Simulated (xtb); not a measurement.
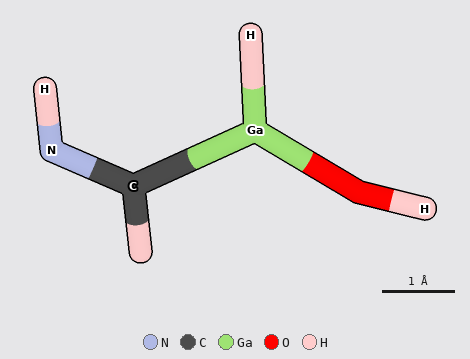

*The input geometry (stick view, seen at an oblique angle). Sticks mark near contacts.*

**Geometry relaxation, with input and output: CH4GaNO (part 1 of 3)**

- system: CH4GaNO, SMILES N=[CH][GaH][OH]
- method: GFN2-xTB (xtb 6.7.1)

The geometry comes from this level: GFN2-xTB.

Log:
```
* xtb version 6.7.1
   ID    Z sym.   atoms
    1    7 N      1
    2    6 C      2
    3   31 Ga     3
    4    8 O      4
    5    1 H      5-8

           -------------------------------------------------
          |                Calculation Setup                |
           -------------------------------------------------

          program call               : xtb start.xyz -o vtight --gfn 2 -P 1
          coordinate file            : start.xyz
          omp threads                :                     1

           -------------------------------------------------
          |                 G F N 2 - x T B                 |
           -------------------------------------------------

      * Hamiltonian:
        H0-scaling (s, p, d)           1.850000    2.230000    2.230000
        zeta-weighting                 0.500000
      * Dispersion:
        s8                             2.700000
        a1                             0.520000
        a2                             5.000000
        s9                             5.000000
      * Repulsion:
        kExp                           1.500000    1.000000
        rExp                           1.000000
      * Coulomb:
        alpha                          2.000000
        third order                    shell-resolved
        anisotropic                    true
        a3                             3.000000
        a5                             4.000000
        cn-shift                       1.200000
        cn-exp                         4.000000
        max-rad                        5.000000

          ...................................................
          :                      SETUP                      :
          :.................................................:
          :  # basis functions                  26          :
          :  # atomic orbitals                  25          :
          :  # shells                           13          :
          :  # electrons                        22          :
          :  max. iterations                   250          :
          :  Hamiltonian                  GFN2-xTB          :
          :  restarted?                      false          :
          :  GBSA solvation                  false          :
          :  PC potential                    false          :
          :  electronic temp.          300.0000000     K    :
          :  accuracy                    1.0000000          :
          :  -> integral cutoff          0.2500000E+02      :
          :  -> integral neglect         0.1000000E-07      :
          :  -> SCF convergence          0.1000000E-05 Eh   :
          :  -> wf. convergence          0.1000000E-03 e    :
          :  Broyden damping             0.4000000          :
          :  net charge                          0          :
          :  unpaired electrons                  0          :
          ...................................................

 iter      E             dE          RMSdq      gap      omega  full diag
   1    -12.3791729 -0.123792E+02  0.123E+01    3.18       0.0  T
   2    -12.4386649 -0.594920E-01  0.105E+01    2.84       1.0  T
   3    -12.4494636 -0.107987E-01  0.530E+00    2.84       1.0  T
   4    -12.4489589  0.504650E-03  0.766E-01    2.74       1.0  T
   5    -12.4515903 -0.263136E-02  0.376E-01    2.63       1.0  T
   6    -12.4523050 -0.714715E-03  0.146E-01    2.69       1.0  T
   7    -12.4523157 -0.107285E-04  0.101E-01    2.70       1.0  T
   8    -12.4523252 -0.941619E-05  0.140E-02    2.70       2.5  T
   9    -12.4523253 -0.168112E-06  0.824E-03    2.70       4.3  T
  10    -12.4523254 -0.435520E-07  0.756E-04    2.70      46.8  T
  11    -12.4523254 -0.450306E-09  0.403E-04    2.70      87.8  T

   *** convergence criteria satisfied after 11 iterations ***

         #    Occupation            Energy/Eh            Energy/eV
      -------------------------------------------------------------
         1        2.0000           -0.6756215             -18.3846
       ...           ...                  ...                  ...
         5        2.0000           -0.5198553             -14.1460
         6        2.0000           -0.4982381             -13.5577
         7        2.0000           -0.4931948             -13.4205
         8        2.0000           -0.4771880             -12.9849
         9        2.0000           -0.4653579             -12.6630
        10        2.0000           -0.4516241             -12.2893
        11        2.0000           -0.3756548             -10.2221 (HOMO)
        12                         -0.2765698              -7.5258 (LUMO)
        13                         -0.2383818              -6.4867
        14                         -0.1430143              -3.8916
        15                         -0.0717274              -1.9518
        16                          0.0119519               0.3252
       ...                                ...                  ...
        25                          1.1977906              32.5935
      -------------------------------------------------------------
                  HL-Gap            0.0990850 Eh            2.6962 eV
             Fermi-level           -0.3261123 Eh           -8.8740 eV

 SCC (total)                   0 d,  0 h,  0 min,  0.006 sec
 SCC setup                      ...        0 min,  0.000 sec (  1.961%)
 Dispersion                     ...        0 min,  0.000 sec (  0.866%)
 classical contributions        ...        0 min,  0.000 sec (  0.338%)
 integral evaluation            ...        0 min,  0.001 sec ( 18.820%)
 iterations                     ...        0 min,  0.003 sec ( 50.277%)
 molecular gradient             ...        0 min,  0.002 sec ( 24.969%)
 printout                       ...        0 min,  0.000 sec (  2.471%)

         :::::::::::::::::::::::::::::::::::::::::::::::::::::
         ::                     SUMMARY                     ::
         :::::::::::::::::::::::::::::::::::::::::::::::::::::
         :: total energy             -12.338309900536 Eh    ::
         :: gradient norm              0.000783272833 Eh/a0 ::
         :: HOMO-LUMO gap              2.696241057974 eV    ::
         ::.................................................::
         :: SCC energy               -12.452324089914 Eh    ::
         :: -> isotropic ES            0.045353462176 Eh    ::
         :: -> anisotropic ES          0.000794101700 Eh    ::
         :: -> anisotropic XC          0.009311928619 Eh    ::
         :: -> dispersion             -0.003456913981 Eh    ::
         :: repulsion energy           0.114014189378 Eh    ::
         :: add. restraining           0.000000000000 Eh    ::
         :: total charge               0.000000000000 e     ::
         :::::::::::::::::::::::::::::::::::::::::::::::::::::

      -----------------------------------------------------------
     |                   =====================                   |
     |                        A N C O P T                        |
     |                   =====================                   |
     |               Approximate Normal Coordinate               |
     |                Rational Function Optimizer                |
      -----------------------------------------------------------
      -----------------------------------------------------------
     |                   =====================                   |
     |                        A N C O P T                        |
     |                   =====================                   |
     |               Approximate Normal Coordinate               |
     |                Rational Function Optimizer                |
      -----------------------------------------------------------

          ...................................................
          :                      SETUP                      :
          :.................................................:
          :   optimization level         verytight          :
          :   max. optcycles                   200          :
          :   ANC micro-cycles                  20          :
          :   degrees of freedom                18          :
          :.................................................:
          :   RF solver                   davidson          :
          :   write xtbopt.log                true          :
          :   linear?                        false          :
          :   energy convergence         0.1000000E-06 Eh   :
          :   grad. convergence          0.2000000E-03 Eh/α :
          :   maxmium RF displ.          1.0000000          :
          :   Hlow (freq-cutoff)         0.1000000E-01      :
          :   Hmax (freq-cutoff)         5.0000000          :
          :   S6 in model hess.         20.0000000          :
          ...................................................

generating ANC from exact Hessian ...
Using Lindh-Hessian (1995)
 Shifting diagonal of input Hessian by    1.0398101891149978E-002
 Lowest  eigenvalues of input Hessian
    0.010000    0.000000    0.000000    0.000000    0.000000    0.000000
    0.000000    0.011332    0.014558    0.014683    0.022479    0.028653
    0.033862    0.043157    0.086620    0.215130    0.254630    0.268274
 Highest eigenvalues
    0.414742    0.715448    0.965601    1.166894    1.785272    1.956016

........................................................................
.............................. CYCLE    1 ..............................
........................................................................

 iter      E             dE          RMSdq      gap      omega  full diag
   1    -12.4523254 -0.124523E+02  0.773E-05    2.70       0.0  T
   2    -12.4523254 -0.128075E-11  0.327E-05    2.70    1082.7  T
   3    -12.4523254  0.207834E-12  0.408E-05    2.70     867.1  T
     SCC iter.                  ...        0 min,  0.001 sec
     gradient                   ...        0 min,  0.002 sec
 * total energy  :   -12.3383099 Eh     change       -0.1269793E-09 Eh
   gradient norm :     0.0007840 Eh/α   predicted     0.0000000E+00 (-100.00%)
   displ. norm   :     0.0141932 α      lambda       -0.3129705E-05
   maximum displ.:     0.0096703 α      in ANC's #8, #3, #7, ...

........................................................................
.............................. CYCLE    2 ..............................
........................................................................

 iter      E             dE          RMSdq      gap      omega  full diag
   1    -12.4522146 -0.124522E+02  0.724E-02    2.69       0.0  T
   2    -12.4522146 -0.451679E-07  0.432E-02    2.69       1.0  T
   3    -12.4522146  0.880478E-08  0.308E-03    2.69      11.5  T
   4    -12.4522146 -0.190928E-07  0.124E-03    2.69      28.6  T
   5    -12.4522146 -0.293912E-08  0.615E-04    2.69      57.5  T
   6    -12.4522146 -0.128290E-08  0.206E-04    2.69     171.3  T
     SCC iter.                  ...        0 min,  0.001 sec
     gradient                   ...        0 min,  0.002 sec
 * total energy  :   -12.3383088 Eh     change        0.1143308E-05 Eh
   gradient norm :     0.0006958 Eh/α   predicted    -0.1564272E-05 (-236.82%)
   displ. norm   :     0.0078656 α      lambda       -0.3213419E-05
   maximum displ.:     0.0066513 α      in ANC's #8, #7, #4, ...

........................................................................
.............................. CYCLE    3 ..............................
........................................................................

 iter      E             dE          RMSdq      gap      omega  full diag
   1    -12.4522343 -0.124522E+02  0.355E-02    2.69       0.0  T
   2    -12.4522343 -0.110355E-07  0.214E-02    2.69       1.6  T
   3    -12.4522343 -0.411029E-08  0.102E-03    2.69      34.8  T
   4    -12.4522343 -0.622560E-10  0.554E-04    2.69      63.8  T
   5    -12.4522343 -0.166180E-09  0.232E-04    2.69     152.2  T
     SCC iter.                  ...        0 min,  0.001 sec
     gradient                   ...        0 min,  0.002 sec
 * total energy  :   -12.3383112 Eh     change       -0.2421963E-05 Eh
   gradient norm :     0.0002597 Eh/α   predicted    -0.1605335E-05 ( -33.72%)
   displ. norm   :     0.0066307 α      lambda       -0.3881422E-06
   maximum displ.:     0.0039741 α      in ANC's #2, #3, #4, ...

........................................................................
.............................. CYCLE    4 ..............................
........................................................................

 iter      E             dE          RMSdq      gap      omega  full diag
   1    -12.4522901 -0.124523E+02  0.243E-02    2.70       0.0  T
   2    -12.4522901 -0.870849E-08  0.143E-02    2.69       2.5  T
   3    -12.4522901 -0.296097E-08  0.161E-03    2.70      22.0  T
   4    -12.4522901  0.243205E-08  0.714E-04    2.69      49.6  T
   5    -12.4522901 -0.285192E-08  0.139E-04    2.69     254.1  T
     SCC iter.                  ...        0 min,  0.001 sec
     gradient                   ...        0 min,  0.002 sec
 * total energy  :   -12.3383111 Eh     change        0.1083549E-06 Eh
   gradient norm :     0.0002548 Eh/α   predicted    -0.1944628E-06 (-279.47%)
   displ. norm   :     0.0040509 α      lambda       -0.4785117E-06
   maximum displ.:     0.0024962 α      in ANC's #3, #7, #4, ...

........................................................................
.............................. CYCLE    5 ..............................
........................................................................

 iter      E             dE          RMSdq      gap      omega  full diag
   1    -12.4523081 -0.124523E+02  0.140E-02    2.70       0.0  T
   2    -12.4523081 -0.463443E-08  0.784E-03    2.70       4.5  T
   3    -12.4523081 -0.154580E-08  0.634E-04    2.70      55.8  T
   4    -12.4523081 -0.537401E-10  0.345E-04    2.70     102.6  T
     SCC iter.                  ...        0 min,  0.001 sec
     gradient                   ...        0 min,  0.001 sec
 * total energy  :   -12.3383115 Eh     change       -0.4164011E-06 Eh
   gradient norm :     0.0001418 Eh/α   predicted    -0.2383158E-06 ( -42.77%)
   displ. norm   :     0.0044509 α      lambda       -0.1396124E-06
   maximum displ.:     0.0029585 α      in ANC's #4, #3, #1, ...

........................................................................
.............................. CYCLE    6 ..............................
........................................................................

 iter      E             dE          RMSdq      gap      omega  full diag
   1    -12.4522926 -0.124523E+02  0.107E-02    2.69       0.0  T
   2    -12.4522926 -0.453692E-08  0.643E-03    2.69       5.5  T
   3    -12.4522926  0.115952E-08  0.845E-04    2.69      41.9  T
   4    -12.4522926 -0.203902E-08  0.522E-04    2.69      67.7  T
     SCC iter.                  ...        0 min,  0.001 sec
     gradient                   ...        0 min,  0.001 sec
 * total energy  :   -12.3383116 Eh     change       -0.1525746E-06 Eh
   gradient norm :     0.0001110 Eh/α   predicted    -0.6836400E-07 ( -55.19%)
   displ. norm   :     0.0113286 α      lambda       -0.2401031E-06
   maximum displ.:     0.0084676 α      in ANC's #4, #1, #2, ...

........................................................................
.............................. CYCLE    7 ..............................
........................................................................

 iter      E             dE          RMSdq      gap      omega  full diag
   1    -12.4523049 -0.124523E+02  0.271E-02    2.69       0.0  T
   2    -12.4523049 -0.908695E-08  0.168E-02    2.69       2.1  T
   3    -12.4523049 -0.276426E-09  0.119E-03    2.69      29.7  T
   4    -12.4523049 -0.228231E-08  0.682E-04    2.69      51.9  T
   5    -12.4523049  0.119826E-09  0.329E-04    2.69     107.4  T
     SCC iter.                  ...        0 min,  0.001 sec
     gradient                   ...        0 min,  0.002 sec
 * total energy  :   -12.3383119 Eh     change       -0.2549751E-06 Eh
   gradient norm :     0.0001730 Eh/α   predicted    -0.1198756E-06 ( -52.99%)
   displ. norm   :     0.0107205 α      lambda       -0.1774981E-06
   maximum displ.:     0.0081844 α      in ANC's #4, #1, #2, ...

........................................................................
.............................. CYCLE    8 ..............................
........................................................................
```

The xtb run behind this (8 atoms in its input) took 0.096 s (wall time) on one thread of Intel Xeon at 2.7 GHz. The command was `xtb start.xyz -o vtight --gfn 2 -P 1 > run.log`. The host was shared, so the time is rough.
